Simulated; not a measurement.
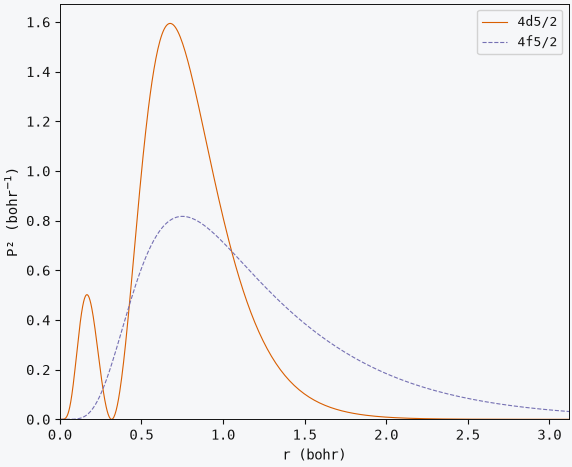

The La²⁺ ion; electrons: [Kr] 4d10 4f0.5 5s2 5p5.5 5d1 (4f5/2: 0.5, 5p1/2: 2, 5p3/2: 3.5, 5d3/2: 1). Method: Dirac Kohn-Sham, PBE, spin-unpolarised, spherical densities, finite nucleus; computed with the in-house radial solver.

The plot shows the radial probability densities P² (large components) of 4f5/2 and 4d5/2.

Question: Describe it and give its main numbers.

Answer: 4d5/2: outer maximum at 0.676 bohr, ⟨r⟩ = 0.774 bohr, 1 node, eigenvalue −112.9 eV; 4f5/2: outer maximum at 0.751 bohr, ⟨r⟩ = 1.20 bohr, 0 nodes, eigenvalue −15.5 eV.

The run behind this took 0.21 s on one thread (processor not recorded).
